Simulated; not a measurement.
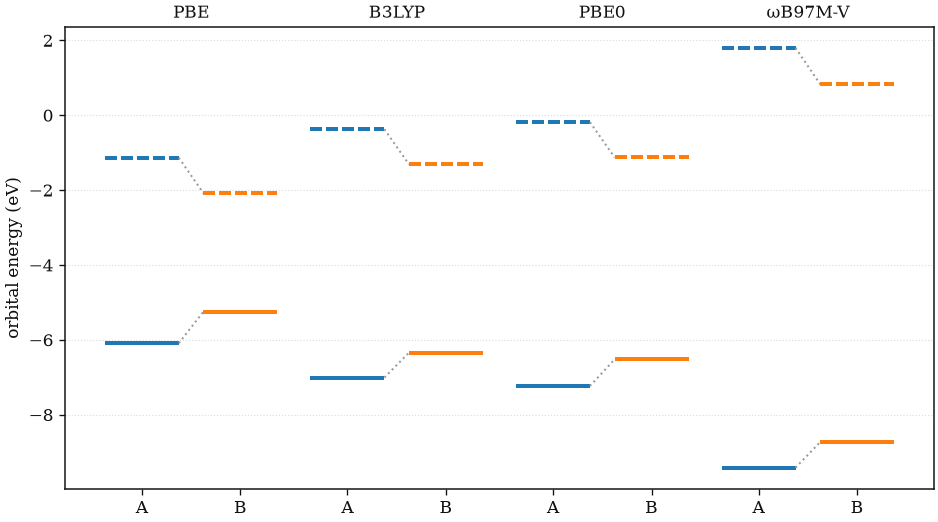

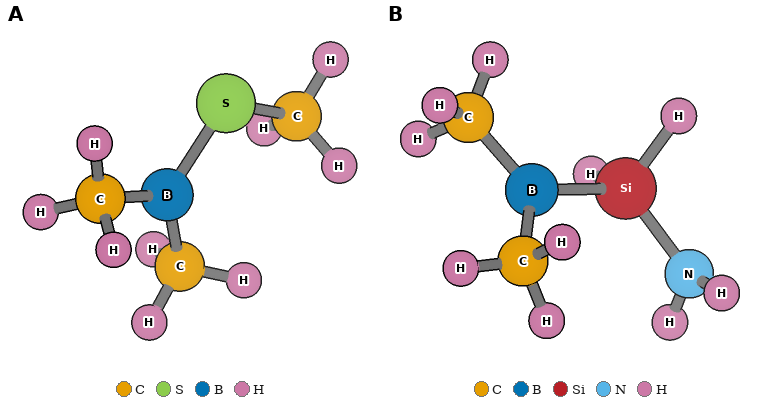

One change: A, C₃H₉BS (SMILES CSB(C)C), becomes B, C₂H₁₀BNSi (SMILES CB(C)[SiH2]N). CH₃S (bound through S) on B is replaced by SiNH₄ (bound through Si). HOMO (solid) and LUMO (dashed) computed in def2-TZVPP at PBE0-D4/def2-TZVP geometries, both minima by their frequencies, gas phase. Empty levels above zero depend strongly on the basis.

> What does the change do to HOMO and LUMO?

PBE: the HOMO rises by 0.84 eV, the LUMO falls by 0.95 eV, and the separation goes from 4.95 to 3.16 eV. B3LYP: the HOMO rises by 0.67 eV, the LUMO falls by 0.94 eV, and the separation goes from 6.63 to 5.03 eV. PBE0: the HOMO rises by 0.71 eV, the LUMO falls by 0.94 eV, and the separation goes from 7.05 to 5.40 eV. ωB97M-V: the HOMO rises by 0.68 eV, the LUMO falls by 0.97 eV, and the separation goes from 11.22 to 9.56 eV.

> Do the functionals agree on the effect?

They agree on the direction for both levels; the HOMO shift lies between 0.67 and 0.84 eV and the LUMO shift between −0.97 and −0.94 eV, while the separations themselves differ by up to 6.4 eV between functionals.

Caveats: one conformer of each flexible molecule.
